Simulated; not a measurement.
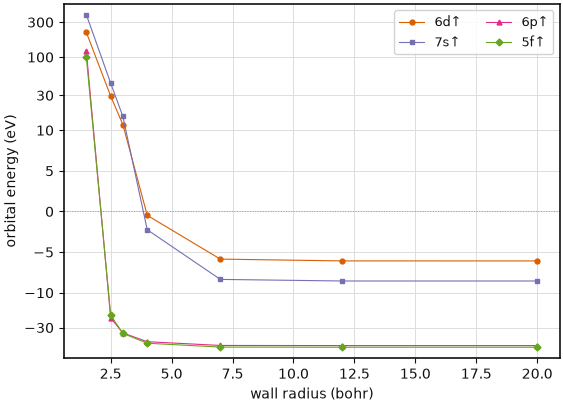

Atomic darmstadtium (Ds); electrons: [Rn] 5f14 6d9 7s1 (high spin). It is put inside a hard spherical wall of varying radius. The calculation used the in-house radial solver at this level: scalar-relativistic Kohn-Sham, PBE, spin-polarised, spherical densities, point nucleus. The plot shows the outer orbital energies (spin up), on a scale that is linear within ±10 eV and logarithmic beyond.

How do the levels move, and do any cross?

Answer. The levels rise as the wall closes in: 6d↑ goes from −6.08 eV at 20 bohr to 218.5 eV at 1.5 bohr and passes zero between 4 and 3 bohr. On compression 6d↑ drops below 7s↑ between 4 and 3 bohr; the level of higher l rises less. The fastest to rise is 7s↑ (by 389.3 eV), the slowest 5f↑ (by 156.0 eV): the wall presses hardest on the most extended orbitals.

Timing: 7 timed runs behind this took 0.53 to 0.8 s of wall time each (median 0.66 s), on one thread (processor not recorded).
